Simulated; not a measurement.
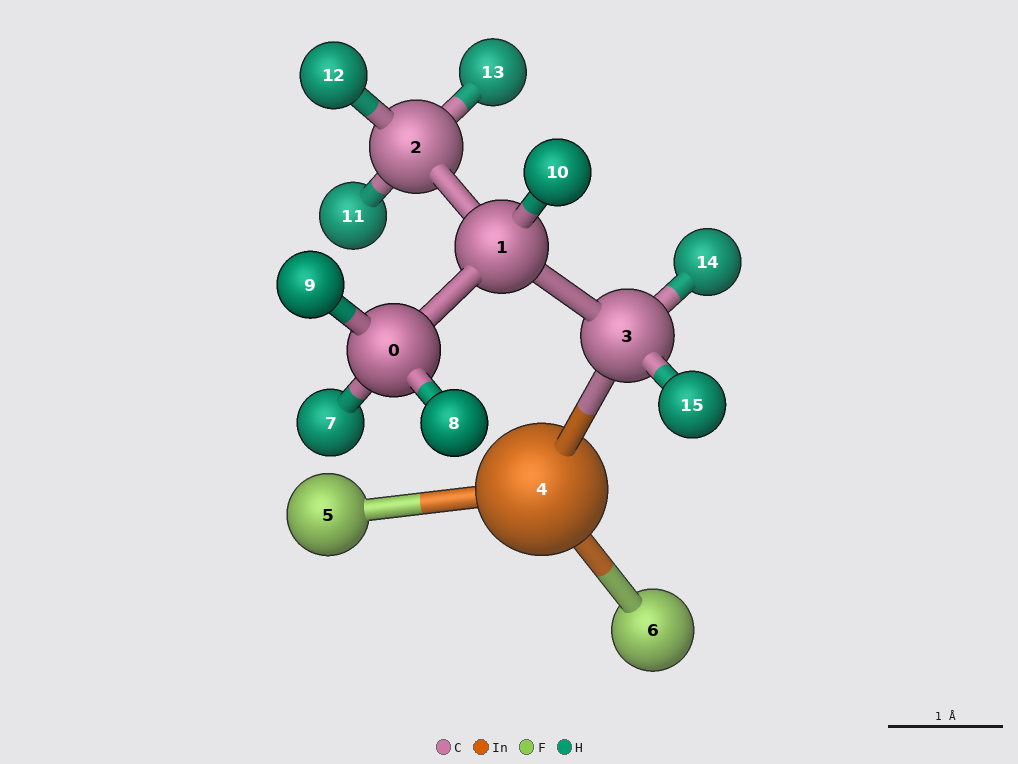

The picture shows the input geometry. Atoms are numbered from 0, in the order of the input.

The calculation was set up as follows.

```yaml
crystal:
  periodic: [false, false, false]
  atoms:
    - {symbol: C, position_ang: [-1.557698, -0.119295, 0.448704]}
    - {symbol: C, position_ang: [-0.262669, -0.852843, 0.137297]}
    - {symbol: C, position_ang: [0.737080, -0.702039, 1.273046]}
    - {symbol: C, position_ang: [0.326509, -0.414034, -1.195296]}
    - {symbol: In, position_ang: [0.846976, 1.663234, -1.206044]}
    - {symbol: F, position_ang: [0.627482, 2.884292, 0.301770]}
    - {symbol: F, position_ang: [1.605515, 2.722599, -2.650699]}
    - {symbol: H, position_ang: [-1.368312, 0.948366, 0.615760]}
    - {symbol: H, position_ang: [-2.281172, -0.217268, -0.364890]}
    - {symbol: H, position_ang: [-2.021803, -0.507915, 1.357900]}
    - {symbol: H, position_ang: [-0.496637, -1.922088, 0.033333]}
    - {symbol: H, position_ang: [0.962263, 0.355958, 1.455136]}
    - {symbol: H, position_ang: [0.337909, -1.108921, 2.204800]}
    - {symbol: H, position_ang: [1.674431, -1.220745, 1.055697]}
    - {symbol: H, position_ang: [1.242542, -0.956019, -1.442856]}
    - {symbol: H, position_ang: [-0.372408, -0.553282, -2.023657]}
basis:
  gaussian: {orbitals: def2-SVP}
hamiltonian: {xc: {name: PBE}, dispersion: d4}
md: {timestep: 0.5 fs, n_steps: 20, ensemble: nvt_nose_hoover, temperature: 700, initial_velocities: maxwell_boltzmann, seed: 599}
```

Command:

```sh
dft run in.yaml --threads 4 --pin off --events-out ev --progress --plain --max-ram 11315MiB
```

What the program printed (its end):

```
mean field -14884.97382426 eV, -547.0126986438 hartree, gradient 2.1e-5 eV, S^2 0.000000; 1 other end points of the search recorded, 0 dependent functions left out
the calculation of the forces begins
reference -14884.97387958 eV, -547.0127006770 hartree; 36, 36 occupied and 119, 119 virtual orbitals, 1766 factors
md step    20: t =    10.00 fs  T =   437.9 K  F+E_penalty+E_count = -14885.33904182 eV  E_kin = 0.792459 eV  conserved = -14884.54837835 eV  (33 SCF iters, 3 dispersion substeps)
Total energy: -14885.33909714 eV, -547.0261221748 hartree
Atom 0 at    -1.560230    -0.149690     0.447737 Å, force    -1.267356    -2.498386    -2.236267 eV/Å
Atom 1 at    -0.227901    -0.841083     0.167063 Å, force     0.242109     0.425715    -0.981567 eV/Å
Atom 2 at     0.731375    -0.689228     1.380833 Å, force    -0.749643     1.850718    -1.429693 eV/Å
Atom 3 at     0.312145    -0.394165    -1.266977 Å, force    -0.150240     0.809874     1.820044 eV/Å
Atom 4 at     0.830533     1.665879    -1.216066 Å, force     0.276979     1.588907     0.071379 eV/Å
Atom 5 at     0.661482     2.862354     0.412057 Å, force     0.036201    -0.422009    -0.493994 eV/Å
Atom 6 at     1.661954     2.702419    -2.731680 Å, force    -0.240222    -0.240032     0.477243 eV/Å
Atom 7 at    -1.418923     0.826501     0.784525 Å, force     0.435352     2.462798     0.834658 eV/Å
Atom 8 at    -2.203821    -0.107510    -0.501573 Å, force     0.604000     0.044869     0.799433 eV/Å
Atom 9 at    -2.201163    -0.682910     1.160915 Å, force     0.017707    -0.210700     0.472621 eV/Å
Atom 10 at    -0.309169    -1.902003    -0.054700 Å, force    -0.675175    -1.013709     0.324846 eV/Å
Atom 11 at     0.830112     0.420716     1.574056 Å, force     0.173871    -0.490991     0.022793 eV/Å
Atom 12 at     0.349118    -1.134113     2.298982 Å, force    -0.245126    -0.445237     0.306225 eV/Å
Atom 13 at     1.692638    -1.080826     1.099923 Å, force     1.123632    -0.495840     0.103646 eV/Å
Atom 14 at     1.306059    -0.742879    -1.505993 Å, force     0.754767    -0.925419    -0.251351 eV/Å
Atom 15 at    -0.344627    -0.453719    -2.149077 Å, force    -0.336857    -0.440557     0.159986 eV/Å
Dipole moment:    -0.319558    -1.016246     0.091216 e Å
```

The run converged.

The calculation behind this (16 atoms in its input) needed 55 s of wall time on 4 threads of Arm Neoverse V1. The host was shared, so the time is rough. The program was a development build.
